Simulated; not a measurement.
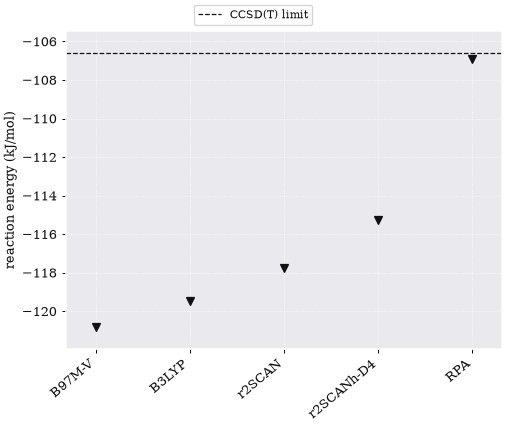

Electronic reaction energy of C₂H₇GeN (C[CH2][Ge][NH2]) [singlet] + CH₄O (CO) → CH₅GeNO (C[O][Ge][NH2]) [singlet] + C₂H₆ (CC) (SMILES in brackets) at several levels (functionals in def2-TZVPP unless a basis is named), isolated molecules at PBE0-D4 triple-zeta geometries, minima by their frequencies, no zero-point or thermal terms. The line is frozen-core CCSD(T) at the basis limit (MP2 extrapolated from triple and quadruple zeta, plus CCSD(T) less MP2 in a smaller set). RPA holds a correlation term that converges slowly with the basis, so part of the distance to the limit is basis error. No dispersion term is added to B3LYP and r2SCAN.

What range do the values span, the line included?

Answer. From −120.8 kJ/mol (B97M-V) to −106.6 kJ/mol (CCSD(T) limit).

Which level comes closest to the line (CCSD(T) limit), and which misses most?

Answer. Closest RPA (−106.9 kJ/mol), against −106.6 kJ/mol; farthest B97M-V (−120.8 kJ/mol).

Note: no scalar relativity up to krypton; outer-core shells are correlated without core-valence functions, which makes the correlated values less sure; one conformer of each flexible molecule.
